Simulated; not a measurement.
# Cl3F3Mo: molecular dynamics

Aim: follow the molecule's vibrations and see whether its bonds hold. The start is relaxed first. Runs: 150 steps of 2 fs under a Langevin thermostat at 500 K; 150 steps of 2 fs under a Langevin thermostat, set from 300 K to 900 K by a schedule.

Method: RKS PBE-D4/def2-SVP.

### 1 The structure to begin with

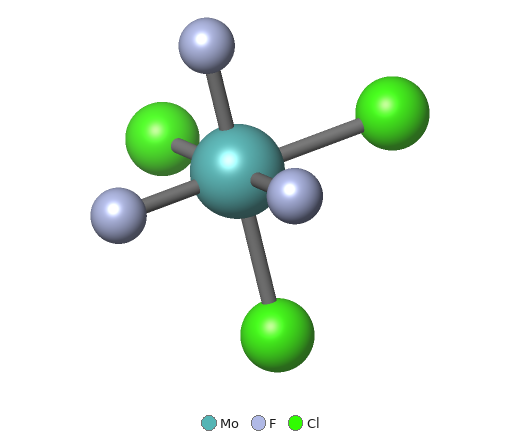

The starting structure, seen from a chosen angle (molybdenum teal, fluorine light blue, chlorine green).

Structure file:

```xyz
7

Mo    0.0000    0.0000    0.0000
F     0.0000    0.0000    1.7700
Cl    2.3100    0.0000    0.0000
F     0.0000    1.7700    0.0000
F    -1.7700    0.0000    0.0000
Cl    0.0000   -2.3100    0.0000
Cl    0.0000    0.0000   -2.3100
```

### 2 Relaxing the start

The input, input.yaml:

```yaml
crystal:
  periodic: [false, false, false]
  atoms:
    - { symbol: Mo, position_ang: [0.0, 0.0, 0.0] }
    - { symbol: F, position_ang: [0.0, 0.0, 1.77] }
    - { symbol: Cl, position_ang: [2.31, 0.0, 0.0] }
    - { symbol: F, position_ang: [0.0, 1.77, 0.0] }
    - { symbol: F, position_ang: [-1.77, 0.0, 0.0] }
    - { symbol: Cl, position_ang: [0.0, -2.31, 0.0] }
    - { symbol: Cl, position_ang: [0.0, 0.0, -2.31] }
basis:
  gaussian: { orbitals: def2-SVP }
hamiltonian:
  xc: pbe
  dispersion: d4
relax:
  f_tol: 0.02
  max_steps: 40
```

The run is started by

```bash
dft run input.yaml --threads 2 --pin off --max-ram 3072MiB --backend cpu --events-out ev --progress --plain --runs-dir out
```

The log of the run, shortened:

```text
Warning: RAYON_NUM_THREADS=2 ignored (pool sized by the plan → 2); use --threads N
[...]
Functional definition: PBE
[...]
1332 factors; their error is unknown
[...]
mean field -47540.11931264 eV, -1747.0671608892 hartree, gradient 9.1e-6 eV, S^2 0.000000; 0 other end points of the search recorded, 0 dependent functions left out
[...]
reference -47540.11938523 eV, -1747.0671635568 hartree; 46, 46 occupied and 81, 81 virtual orbitals, 1332 factors
relax step   1: F+E_penalty+E_count = -47540.42806266 eV  Δ(F+E_penalty+E_count) = +0.000e0 eV  max|allowed force component| = 3.150e0 eV/Å  Δτ_max = 0.0000 Å  (33 SCF iters, accepted)
[...]
relax step   4: F+E_penalty+E_count = -47540.81636445 eV  Δ(F+E_penalty+E_count) = -5.469e-3 eV  max|allowed force component| = 7.815e-2 eV/Å  Δτ_max = 0.0175 Å  (28 SCF iters, accepted)
[...]
relax step   5: F+E_penalty+E_count = -47540.81774473 eV  Δ(F+E_penalty+E_count) = -1.380e-3 eV  max|allowed force component| = 1.675e-3 eV/Å  Δτ_max = 0.0072 Å  (33 SCF iters, accepted)
1332 factors; their error is unknown
mean field -47540.51403942 eV, -1747.0816668310 hartree, gradient 1.7e-5 eV, S^2 0.000000; 1 other end points of the search recorded, 0 dependent functions left out
[...]
reference -47540.51411287 eV, -1747.0816695303 hartree; 46, 46 occupied and 81, 81 virtual orbitals, 1332 factors
Total energy: -47540.81781818 eV, -1747.0928304944 hartree
Atom 0 at     0.041131    -0.041131    -0.041141 Å, force     0.000302    -0.000302    -0.000294 eV/Å
Atom 1 at     0.001765    -0.001765     1.817762 Å, force     0.000417    -0.000417     0.001574 eV/Å
Atom 2 at     2.332031     0.009449     0.009451 Å, force     0.001665     0.000628     0.000611 eV/Å
Atom 3 at     0.001719     1.817765    -0.001736 Å, force     0.000462     0.001609    -0.000414 eV/Å
Atom 4 at    -1.817765    -0.001719    -0.001736 Å, force    -0.001609    -0.000462    -0.000414 eV/Å
Atom 5 at    -0.009449    -2.332031     0.009451 Å, force    -0.000628    -0.001665     0.000611 eV/Å
Atom 6 at    -0.009431     0.009431    -2.332051 Å, force    -0.000609     0.000609    -0.001675 eV/Å
Dipole moment:     0.167077    -0.167077    -0.167086 e Å
```

Run time: 8.9 s. Hardware: 2 threads of Intel Xeon 6975P-C (Granite Rapids), shared host; peak memory 0.21 GiB.

Relaxation path:

```csv
step,energy from step 1 (eV),largest force component (eV/Å)
1,0.0000,3.1503
2,-0.3413,1.0547
3,-0.3828,0.1140
4,-0.3883,0.0781
5,-0.3897,0.0017
```

Step 1 is the start.

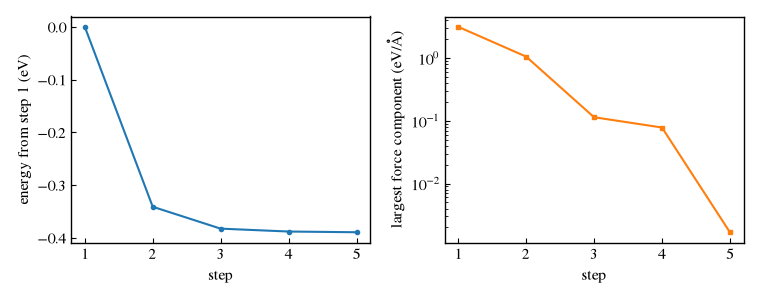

How energy and force went from step to step.

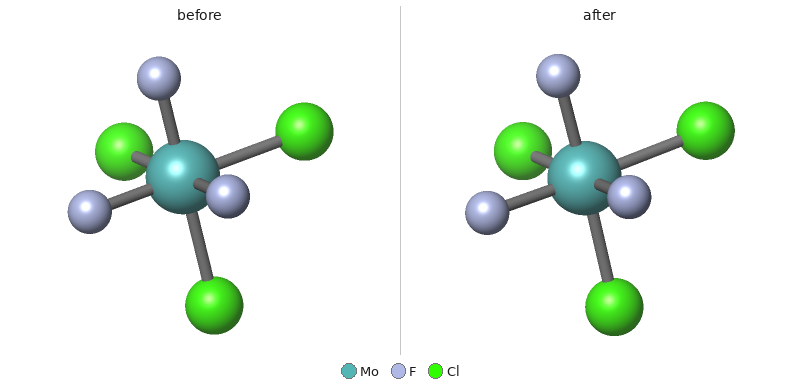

The structure before (left) and after (right), drawn at the same scale.

After: Bond lengths: Mo1–F2 1.860 Å, Mo1–Cl3 2.292 Å, Mo1–F4 1.860 Å, Mo1–F5 1.860 Å, Mo1–Cl6 2.292 Å, Mo1–Cl7 2.292 Å. Angles (14 of 15 angles, heavy atoms first): F2–Mo1–Cl3 89.9°, F2–Mo1–F4 87.5°, F2–Mo1–F5 87.5°, F2–Mo1–Cl6 89.9°, F2–Mo1–Cl7 176.5°, Cl3–Mo1–F4 89.9°, Cl3–Mo1–F5 176.5°, Cl3–Mo1–Cl6 92.5°, Cl3–Mo1–Cl7 92.5°, F4–Mo1–F5 87.5°, F4–Mo1–Cl6 176.5°, F4–Mo1–Cl7 89.9°, F5–Mo1–Cl6 89.9°, F5–Mo1–Cl7 89.9°.

### 3 Run 1

150 steps of 2 fs under a Langevin thermostat at 500 K, from the relaxed start.

The input, input.yaml:

```yaml
crystal:
  periodic: [false, false, false]
  atoms:
    - { symbol: Mo, position_ang: [0.041131, -0.041131, -0.041141] }
    - { symbol: F, position_ang: [0.001765, -0.001765, 1.817762] }
    - { symbol: Cl, position_ang: [2.332031, 0.009449, 0.009451] }
    - { symbol: F, position_ang: [0.001719, 1.817765, -0.001736] }
    - { symbol: F, position_ang: [-1.817765, -0.001719, -0.001736] }
    - { symbol: Cl, position_ang: [-0.009449, -2.332031, 0.009451] }
    - { symbol: Cl, position_ang: [-0.009431, 0.009431, -2.332051] }
basis:
  gaussian: { orbitals: def2-SVP }
hamiltonian:
  xc: pbe
  dispersion: d4
md:
  timestep: 2.0
  n_steps: 150
  ensemble: nvt_langevin
  temperature: 500.0
  initial_velocities: maxwell_boltzmann
  seed: 639512
  friction: 0.05
```

The run is started by

```bash
dft run input.yaml --threads 2 --pin off --max-ram 3072MiB --backend cpu --events-out ev --progress --plain --runs-dir out
```

The log of the run, shortened:

```text
Warning: RAYON_NUM_THREADS=2 ignored (pool sized by the plan → 2); use --threads N
[...]
[... 1 set-up line as earlier in the session ...]
[...]
1332 factors; their error is unknown
[...]
mean field -47540.51403940 eV, -1747.0816668301 hartree, gradient 1.6e-5 eV, S^2 0.000000; 0 other end points of the search recorded, 0 dependent functions left out
[...]
reference -47540.51411285 eV, -1747.0816695293 hartree; 46, 46 occupied and 81, 81 virtual orbitals, 1332 factors
md step     0: t =     0.00 fs  T =   428.6 K  F+E_penalty+E_count = -47540.81774474 eV  E_kin = 0.387780 eV  (54 SCF iters)
[...]
md step    19: t =    38.00 fs  T =   628.7 K  F+E_penalty+E_count = -47540.63936493 eV  E_kin = 0.568860 eV  (33 SCF iters, 3 dispersion substeps)
[...]
md step    38: t =    76.00 fs  T =   244.2 K  F+E_penalty+E_count = -47540.50566241 eV  E_kin = 0.220957 eV  (35 SCF iters, 3 dispersion substeps)
[...]
md step    57: t =   114.00 fs  T =   554.1 K  F+E_penalty+E_count = -47540.43613918 eV  E_kin = 0.501382 eV  (24 SCF iters, 3 dispersion substeps)
[...]
md step    74: t =   148.00 fs  T =   480.5 K  F+E_penalty+E_count = -47540.52087932 eV  E_kin = 0.434784 eV  (34 SCF iters, 3 dispersion substeps)
md step    75: t =   150.00 fs  T =   342.0 K  F+E_penalty+E_count = -47540.49865832 eV  E_kin = 0.309414 eV  (34 SCF iters, 3 dispersion substeps)
```

### 4 The output, continued: dynamics from the start

Output, continued, shortened:

```text
md step    76: t =   152.00 fs  T =   339.8 K  F+E_penalty+E_count = -47540.48301696 eV  E_kin = 0.307499 eV  (33 SCF iters, 3 dispersion substeps)
[...]
md step    94: t =   188.00 fs  T =   522.6 K  F+E_penalty+E_count = -47540.67005426 eV  E_kin = 0.472902 eV  (36 SCF iters, 3 dispersion substeps)
[...]
md step   112: t =   224.00 fs  T =   300.5 K  F+E_penalty+E_count = -47540.53706863 eV  E_kin = 0.271934 eV  (33 SCF iters, 3 dispersion substeps)
[...]
md step   130: t =   260.00 fs  T =   423.9 K  F+E_penalty+E_count = -47540.59300099 eV  E_kin = 0.383519 eV  (34 SCF iters, 3 dispersion substeps)
[...]
md step   148: t =   296.00 fs  T =   827.4 K  F+E_penalty+E_count = -47540.51202118 eV  E_kin = 0.748640 eV  (34 SCF iters, 3 dispersion substeps)
[...]
md step   149: t =   298.00 fs  T =   586.0 K  F+E_penalty+E_count = -47540.49054404 eV  E_kin = 0.530184 eV  (34 SCF iters, 3 dispersion substeps)
[...]
md step   150: t =   300.00 fs  T =   598.2 K  F+E_penalty+E_count = -47540.47227157 eV  E_kin = 0.541276 eV  (38 SCF iters, 3 dispersion substeps)
Total energy: -47540.47234518 eV, -1747.0801345959 hartree
Atom 0 at    -0.025761    -0.092566     0.073656 Å, force    -1.171524     1.988007     0.275514 eV/Å
Atom 1 at     0.138293    -0.182186     1.974127 Å, force    -0.153487     0.043393    -1.238148 eV/Å
Atom 2 at     2.237860     0.127766    -0.059476 Å, force     0.146665     0.247413     0.123874 eV/Å
Atom 3 at    -0.322949     1.758412     0.290326 Å, force     0.047765    -0.701381    -0.201389 eV/Å
Atom 4 at    -1.906049    -0.403507     0.270722 Å, force     1.170033     0.521131    -0.200453 eV/Å
Atom 5 at     0.151001    -2.244244    -0.166085 Å, force     0.142153    -2.129177    -0.113111 eV/Å
Atom 6 at    -0.145941     0.177841    -2.325717 Å, force    -0.181604     0.030615     1.353713 eV/Å
Dipole moment:     0.254497    -0.271995    -0.141506 e Å
```

It took 4 min on 2 threads of Intel Xeon 6975P-C (Granite Rapids), shared host; peak memory 0.23 GiB.

### 5 Frames and traces

The trajectory, every 6 steps (energies from step 0):

```csv
time (fs),T (K),potential energy change (meV/atom)
0.0,429,0.0
12.0,410,14.9
24.0,579,22.1
36.0,502,22.7
48.0,501,36.4
60.0,599,27.3
72.0,393,44.4
84.0,314,51.1
96.0,303,71.9
108.0,472,69.4
120.0,762,45.5
132.0,653,50.1
144.0,666,38.3
156.0,495,48.9
168.0,589,47.2
180.0,549,42.9
192.0,376,24.1
204.0,556,23.6
216.0,342,20.1
228.0,328,44.8
240.0,671,46.6
252.0,467,39.2
264.0,290,33.2
276.0,565,44.3
288.0,556,55.7
300.0,598,49.4
```

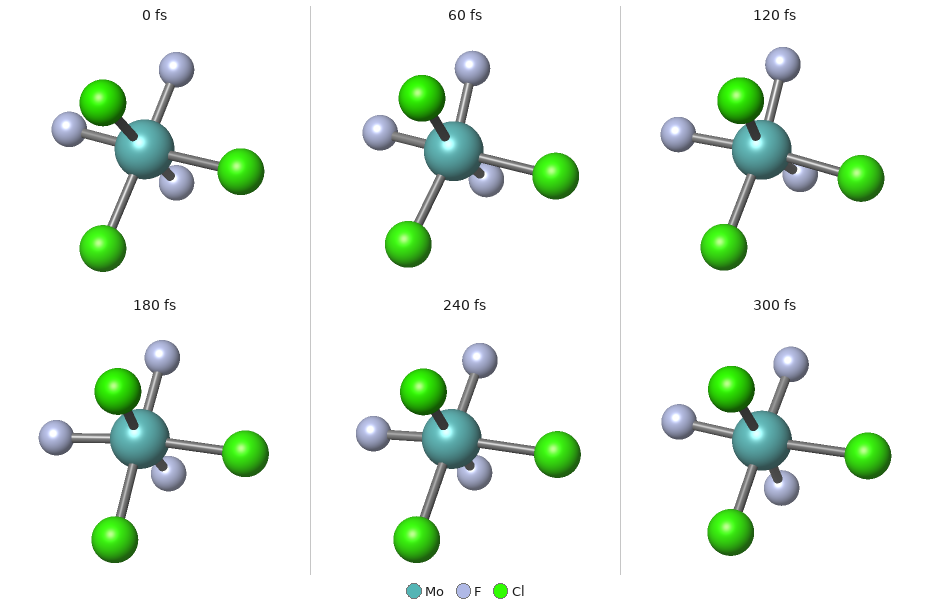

The system at six times, viewed from a chosen angle. Sticks join atoms within a bonding distance in each frame.

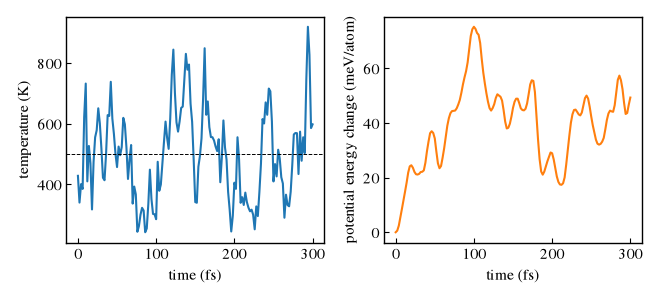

Traces against time; each panel has its own scale. The dashed line is the set temperature.

(Continued in part 2 of 2.)
